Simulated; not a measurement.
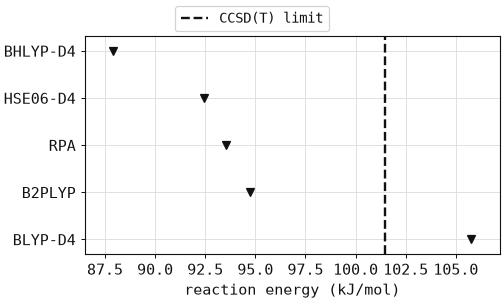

Electronic reaction energy of C₂H₆FGeN (C[N](C)[Ge][F]) [singlet] + H₂ ([H][H]) → GeHF ([F][GeH]) [singlet] + C₂H₇N (CNC) (SMILES in brackets) at several levels (functionals in def2-TZVPP unless a basis is named), isolated molecules at PBE0-D4 triple-zeta geometries, minima by their frequencies, no zero-point or thermal terms. The line is frozen-core CCSD(T) at the basis limit (MP2 extrapolated from triple and quadruple zeta, plus CCSD(T) less MP2 in a smaller set). RPA and B2PLYP hold a correlation term that converges slowly with the basis, so part of the distance to the limit is basis error. No dispersion term is added to B2PLYP.

> What range do the values span, the line included?

From 87.9 kJ/mol (BHLYP-D4) to 105.8 kJ/mol (BLYP-D4).

> Give the values.

```csv
level,kJ/mol,less CCSD(T) limit
BHLYP-D4,87.9,−13.6
HSE06-D4,92.5,−9.0
RPA,93.5,−8.0
B2PLYP,94.7,−6.8
BLYP-D4,105.8,4.3
CCSD(T) limit,101.5,0.0
```

Caveats: no scalar relativity up to krypton; outer-core shells are correlated without core-valence functions, which makes the correlated values less sure; one conformer of each flexible molecule.
